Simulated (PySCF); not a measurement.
**C4H3F3S: a tour of settings**

Aim: see how C4H3F3S (`C#C[C@H](S)C(F)(F)F`) answers to the choice of functional, basis, grid and SCF options, and what happens with inputs that are wrong on purpose.

Programs: PySCF 2.14.0, with density-fitted response routines of our own. Each step states its level of theory. These are calculated values for one molecule, in the gas phase or a continuum, unless marked as measured. Atoms count from 0, in the outputs and in this text.

### 1 The starting structure

11 atoms, charge 0, multiplicity 1; geometry from: GFN2-xTB.

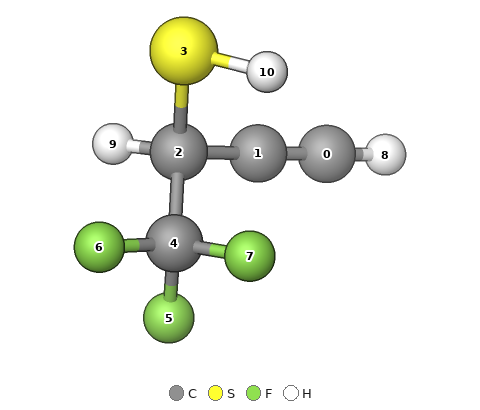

As it starts; carbon grey, sulfur yellow, fluorine green, hydrogen white, atoms numbered; sticks join atoms by distance.

### 2 J couplings: PBE0/aug-pcSseg-1

The job: settings as JSON, then the geometry in Å.

```
{"job": {"kind": "j", "xc": "PBE0", "basis": "aug-pcSseg-1", "scf": {"aux": "def2-qzvpp-jkfit", "guess": "huckel"}}, "charge": 0, "multiplicity": 1}
C      2.269689    -0.538425     0.097142
C      1.175282    -0.219355    -0.266561
C     -0.151513     0.214019    -0.634240
S     -0.340731     2.040226    -0.470673
C     -1.195806    -0.503725     0.222582
F     -1.094181    -1.835919     0.100991
F     -2.446263    -0.182895    -0.121908
F     -1.064053    -0.224467     1.526258
H      3.232793    -0.838641     0.384635
H     -0.363929    -0.004921    -1.684929
H     -0.015865     2.096772     0.820740
```

With the program's defaults for keys left out, this is: PBE0/aug-pcSseg-1 indirect spin-spin coupling, non-relativistic, gas phase.

Launch:

```
OMP_NUM_THREADS=1 python probes_run.py task.json out
```

One launch serves the whole session: the jobs run in the order shown.

Output:

```text
final grid: 107512 points
cycle   1  E = -843.4581074169  dE =  4.819e+00  |g| = 6.542e+00  |ddm| = 1.765e+01
cycle   2  E = -821.9339959824  dE =  2.152e+01  |g| = 7.108e+00  |ddm| = 5.419e+02
cycle   3  E = -839.3877717178  dE = -1.745e+01  |g| = 5.706e+00  |ddm| = 5.450e+02
cycle   4  E = -850.0180916507  dE = -1.063e+01  |g| = 2.095e+00  |ddm| = 1.690e+01
cycle   5  E = -850.6376409376  dE = -6.195e-01  |g| = 1.627e+00  |ddm| = 1.467e+01
cycle   6  E = -851.0953079749  dE = -4.577e-01  |g| = 7.900e-01  |ddm| = 3.675e+00
cycle   7  E = -851.2271641617  dE = -1.319e-01  |g| = 2.571e-01  |ddm| = 1.272e+00
cycle   8  E = -851.2416702282  dE = -1.451e-02  |g| = 1.228e-01  |ddm| = 7.830e-01
cycle   9  E = -851.2448704962  dE = -3.200e-03  |g| = 3.376e-02  |ddm| = 2.053e-01
cycle  10  E = -851.2450167814  dE = -1.463e-04  |g| = 1.248e-02  |ddm| = 4.872e-02
cycle  11  E = -851.2450484053  dE = -3.162e-05  |g| = 2.030e-03  |ddm| = 2.533e-02
cycle  12  E = -851.2450492796  dE = -8.744e-07  |g| = 4.467e-04  |ddm| = 5.703e-03
cycle  13  E = -851.2450493311  dE = -5.148e-08  |g| = 1.716e-04  |ddm| = 1.675e-03
cycle  14  E = -851.2450493365  dE = -5.363e-09  |g| = 5.910e-05  |ddm| = 4.006e-04
cycle  15  E = -851.2450493371  dE = -6.344e-10  |g| = 1.868e-05  |ddm| = 1.357e-04
converged SCF energy = -851.2450493371

Indirect spin-spin couplings (Hz)
  i      j    bonds     total        FC       PSO       DSO        SD
  0 C    1 C    1    218.632   210.243     8.247     0.143         -
  0 C    2 C    2      7.868     8.031    -0.070    -0.092         -
  0 C    3 S    3      0.755     1.028    -0.259    -0.014         -
  0 C    4 C    3      4.707     4.697     0.020    -0.011         -
  0 C    6 F    4      2.943     3.369    -0.090    -0.339     0.004
  0 C    8 H    1    243.720   244.633    -1.399     0.485         -
  0 C    9 H    3      6.943     6.551     0.765    -0.373         -
  0 C   10 H    4     -0.297    -0.222    -0.084     0.009         -
  1 C    2 C    1    103.396   104.962    -1.897     0.330         -
  1 C    3 S    2     -0.869    -0.589    -0.289     0.010         -
  1 C    4 C    2     -5.493    -5.520    -0.122     0.149         -
  1 C    5 F    3     -1.052    -1.021    -0.433     0.220     0.181
  1 C    6 F    3      7.189     7.094     0.382    -0.273    -0.015
  1 C    7 F    3     -1.538    -1.312    -0.471     0.195     0.050
  1 C    8 H    2     36.674    31.894     5.900    -1.120         -
  1 C    9 H    2    -13.718   -13.648    -0.158     0.088         -
  1 C   10 H    3      2.252     2.131    -0.158     0.279         -
  2 C    3 S    1     -9.655   -10.993     1.285     0.054         -
  2 C    4 C    1     92.475    93.326    -1.325     0.474         -
  2 C    5 F    2     29.973    33.364    -3.733     0.184     0.158
  2 C    6 F    2     38.394    40.964    -3.565     0.188     0.807
  2 C    7 F    2     32.582    34.189    -2.967     0.190     1.170
  2 C    8 H    3      5.424     5.424     0.386    -0.386         -
  2 C    9 H    1    170.901   169.373     0.151     1.377         -
  2 C   10 H    2     -2.019    -2.257     0.095     0.143         -
  3 S    4 C    2      0.203     0.513    -0.334     0.024         -
  3 S    5 F    3      0.302    -2.613     1.029    -0.093     1.979
  3 S    6 F    3      0.534     1.961    -1.597     0.019     0.151
  3 S    7 F    3     -2.753    -1.124    -1.653     0.014     0.011
  3 S    8 H    4     -0.563    -0.496     0.004    -0.072         -
  3 S    9 H    2      4.801     4.385     0.417    -0.000         -
  3 S   10 H    1     21.853    18.810     2.932     0.111         -
  4 C    5 F    1   -255.559  -230.524   -34.714     1.526     8.154
  4 C    6 F    1   -248.786  -221.042   -36.807     1.538     7.525
  4 C    7 F    1   -251.004  -224.466   -35.902     1.562     7.802
  4 C    8 H    4     -2.249    -2.215     0.141    -0.174         -
  4 C    9 H    2     -6.442    -6.564    -0.359     0.481         -
  4 C   10 H    3      1.268     1.277    -0.315     0.306         -
  5 F    6 F    2    129.320   120.820   -36.601    -0.153    45.253
  5 F    7 F    2    140.757   123.641   -29.698    -0.086    46.900
  5 F    8 H    5     -0.450    -0.346     0.410    -0.580     0.066
  5 F    9 H    3     -0.353    -0.212     0.020     0.278    -0.440
  5 F   10 H    4     -1.019    -0.653     0.691    -1.115     0.059
  6 F    7 F    2    134.115   117.269   -30.124    -0.078    47.048
  6 F    8 H    5     -0.698    -0.370     0.788    -1.193     0.077
  6 F    9 H    3     -0.743    -0.567    -0.107     0.488    -0.556
  6 F   10 H    4     -0.468    -0.326     0.455    -0.433    -0.164
  7 F    8 H    5     -0.168    -0.147     0.495    -0.569     0.053
  7 F    9 H    3     13.458    14.502     0.826    -1.911     0.041
  8 H    9 H    4     -3.446    -3.369     1.343    -1.421         -
  9 H   10 H    3      9.304    10.240     1.777    -2.714         -
```

It took 56 s on 1 thread of Arm Neoverse V1, shared host; peak memory 0.96 GiB.

This basis has no tight s functions, so the Fermi-contact terms are rough.

A choice of the couplings up to four bonds, sorted by the number of bonds, with means over like pairs; isotopes 13C, 19F, 1H, 33S:

```csv
pair,bonds,J (Hz),Fermi contact (Hz),dihedral (°)
C4–F5,1,-251.8,-225.3,–
C0–H8,1,243.7,244.6,–
C0–C1,1,218.6,210.2,–
C2–H9,1,170.9,169.4,–
C1–C2,1,103.4,105.0,–
C2–C4,1,92.5,93.3,–
S3–H10,1,21.9,18.8,–
C2–S3,1,-9.7,-11.0,–
F5–F6,2,134.7,120.6,–
C1–H8,2,36.7,31.9,–
C2–F5,2,33.6,36.2,–
C1–H9,2,-13.7,-13.6,–
C0–C2,2,7.9,8.0,–
C4–H9,2,-6.4,-6.6,–
C1–C4,2,-5.5,-5.5,–
S3–H9,2,4.8,4.4,–
C2–H10,2,-2.0,-2.3,–
H9–H10,3,9.3,10.2,-178
C0–H9,3,6.9,6.6,–
C2–H8,3,5.4,5.4,–
C0–C4,3,4.7,4.7,–
F5–H9,3,4.1,4.6,–
C1–H10,3,2.3,2.1,-58
C1–F5,3,1.5,1.6,–
C4–H10,3,1.3,1.3,65
H8–H9,4,-3.4,-3.4,–
C4–H8,4,-2.2,-2.2,–
```

The spin-dipole term was solved for some atoms only; pairs without it lack that part.

The response was solved for the nuclei of C, F, H alone, so couplings that need other nuclei can be missing.

Quadrupole couplings from the field gradients of the same density:

| atom | isotope | eQq/h (MHz) | η |
| --- | --- | --- | --- |
| S3 | 33S | 49.0 | 0.70 |

### 3 Shielding tensors: BHandHLYP/pcX-1

Same as in step 2 but for these lines:

```diff
@@ -1,4 +1,4 @@
-{"job": {"kind": "j", "xc": "PBE0", "basis": "aug-pcSseg-1", "scf": {"aux": "def2-qzvpp-jkfit", "guess": "huckel"}}, "charge": 0, "multiplicity": 1}
+{"job": {"kind": "nmr", "xc": "BHandHLYP", "basis": "pcX-1", "pop": true, "grid": 0, "scf": {"max_cycle": 76}}, "charge": 0, "multiplicity": 1}
 C      2.269689    -0.538425     0.097142
-C      1.175282    -0.219355    -0.266561
+C     -1.013532     0.418785    -0.993967
 C     -0.151513     0.214019    -0.634240
```

With the program's defaults for keys left out, this is: BHandHLYP/pcX-1.

Output:

```text
KeyError: 'Element h (Z=1) not found in basis pcX-1 version 1'
```

Wall time 0.02 s (1 thread of Arm Neoverse V1, shared host).

Why it failed: The basis pcX-1 has no functions for an element of the molecule, so the input was refused before any integral. The remedy is to choose a basis that covers all elements.

### 4 NMR shieldings: KT2/pcSseg-1 in cyclohexane

Same as in step 3 but for these lines:

```diff
@@ -1,4 +1,4 @@
-{"job": {"kind": "nmr", "xc": "BHandHLYP", "basis": "pcX-1", "pop": true, "grid": 0, "scf": {"max_cycle": 76}}, "charge": 0, "multiplicity": 1}
+{"job": {"kind": "nmr", "xc": "KT2", "basis": "pcSseg-1", "solvent": "cyclohexane", "pop": true}, "charge": 0, "multiplicity": 1}
 C      2.269689    -0.538425     0.097142
-C     -1.013532     0.418785    -0.993967
+C      1.175282    -0.219355    -0.266561
 C     -0.151513     0.214019    -0.634240
```

Method: GIAO KT2/pcSseg-1 NMR shielding, non-relativistic, IEF-PCM cyclohexane.

Output:

```text
coarse grid: 11088 points
cycle   1  E = -861.1734015001  dE =  1.251e+00  |g| = 1.121e+00  |ddm| = 3.241e+00
cycle   2  E = -860.6644819570  dE =  5.089e-01  |g| = 2.107e+00  |ddm| = 2.306e+00
cycle   3  E = -861.3611021486  dE = -6.966e-01  |g| = 2.652e-01  |ddm| = 1.654e+00
cycle   4  E = -861.3704104507  dE = -9.308e-03  |g| = 1.917e-01  |ddm| = 3.582e-01
cycle   5  E = -861.3796299490  dE = -9.219e-03  |g| = 4.174e-02  |ddm| = 1.571e-01
cycle   6  E = -861.3800407594  dE = -4.108e-04  |g| = 9.663e-03  |ddm| = 5.135e-02
cycle   7  E = -861.3800656377  dE = -2.488e-05  |g| = 2.492e-03  |ddm| = 1.498e-02
cycle   8  E = -861.3800670451  dE = -1.407e-06  |g| = 5.117e-04  |ddm| = 2.821e-03
final grid: 107512 points
cycle   9  E = -861.5455284926  dE = -1.984e-04  |g| = 4.255e-02  |ddm| = 1.064e-01
cycle  10  E = -861.5448951903  dE =  6.333e-04  |g| = 7.472e-02  |ddm| = 8.440e-02
cycle  11  E = -861.5457864676  dE = -8.913e-04  |g| = 8.486e-03  |ddm| = 5.999e-02
cycle  12  E = -861.5458028364  dE = -1.637e-05  |g| = 3.137e-03  |ddm| = 8.737e-03
cycle  13  E = -861.5458051809  dE = -2.345e-06  |g| = 6.987e-04  |ddm| = 2.471e-03
cycle  14  E = -861.5458053004  dE = -1.195e-07  |g| = 7.492e-05  |ddm| = 8.134e-04
cycle  15  E = -861.5458053014  dE = -9.902e-10  |g| = 3.698e-05  |ddm| = 1.113e-04
cycle  16  E = -861.5458053017  dE = -3.033e-10  |g| = 7.414e-06  |ddm| = 4.062e-05
converged SCF energy = -861.5458053017

GIAO shielding tensors (ppm)
atom      isotropic    diamagn.    paramagn.     s11        s22        s33       span
  0 C      108.663     255.916    -147.253     40.416     53.805    231.768    191.352
  1 C      110.379     260.845    -150.466      8.648     27.640    294.848    286.200
  2 C      144.608     248.963    -104.356    128.400    146.288    159.134     30.734
  3 S      510.382    1056.005    -545.623    282.454    460.567    788.125    505.671
  4 C       52.114     242.142    -190.027     48.395     52.301     55.646      7.251
  5 F      238.116     474.717    -236.600    158.285    233.414    322.650    164.364
  6 F      240.568     472.159    -231.591    167.093    228.471    326.140    159.047
  7 F      252.266     475.501    -223.235    177.526    250.177    329.096    151.570
  8 H       29.125      34.474      -5.350     24.180     24.373     38.822     14.642
  9 H       27.597      27.153       0.443     24.583     25.394     32.813      8.230
 10 H       28.608      28.679      -0.071     22.782     27.586     35.456     12.675
```

It took 16 s on 1 thread of Arm Neoverse V1, shared host; peak memory 0.72 GiB.

Shifts follow as δ = σ(reference) − σ, with reference shieldings (ppm) from runs at the same level and on the same kind of geometry: 1H TMS 31.61, 13C TMS 185.9. The references are single molecules in the same continuum. Atoms listed in one row are averaged.

```csv
atoms,environment,σ (ppm),δ (ppm)
C4,CF3 carbon,52.1,133.8
C0,terminal alkyne carbon,108.7,77.3
C1,alkyne carbon,110.4,75.5
C2,propargylic sp3 CH bonded to S,144.6,41.3
H9,hydrogen on a propargylic sp3 CH bonded to S,27.60,4.02
H10,hydrogen on a thiol sulfur,28.61,3.00
H8,hydrogen on a terminal alkyne carbon,29.12,2.49
S3,thiol sulfur,510,–
"F5, F6, F7",fluorine of a CF3 group,243.7,–
```

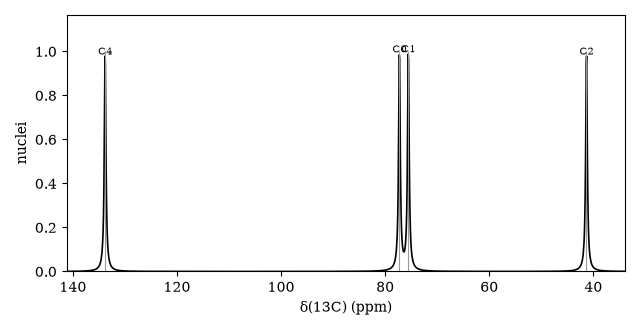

13C lines at the computed shifts, without couplings. Lines are broadened to a width of 0.37 ppm (Lorentzian).

Charges from the same density, by scheme (e):

```csv
atoms,Mulliken,IAO,Hirshfeld,ESP fit
C0,-0.35,-0.20,-0.08,-0.31
C1,0.36,-0.06,-0.07,-0.06
C2,-0.44,-0.24,-0.03,-0.29
S3,0.00,-0.03,-0.03,-0.21
C4,0.73,0.79,0.24,0.29
"F5, F6, F7",-0.22,-0.27,-0.08,-0.11
```

Mulliken charges:

| atom | value (e) |
| --- | --- |
| C0 | -0.35 |
| C1 | 0.36 |
| C2 | -0.44 |
| S3 | 0.00 |
| C4 | 0.73 |
| F5 | -0.23 |
| F6 | -0.22 |
| F7 | -0.23 |
| H8 | 0.02 |
| H9 | 0.20 |
| H10 | 0.15 |

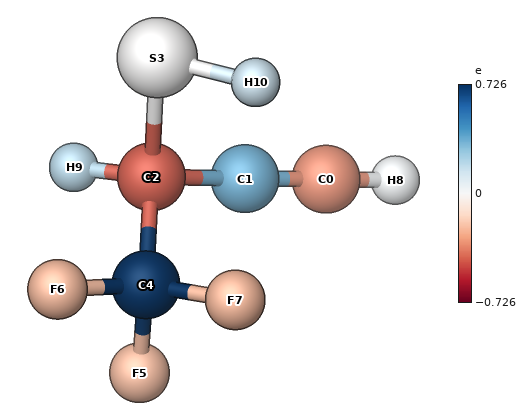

Mulliken charges, as colours on the atoms.

Mayer bond orders: C0–C1 2.35, C1–C2 0.95, C2–S3 1.07, C2–C4 0.93, C4–F5 1.05, C4–F6 1.06, C4–F7 1.05.

(Part 1 of 2 ends here.)
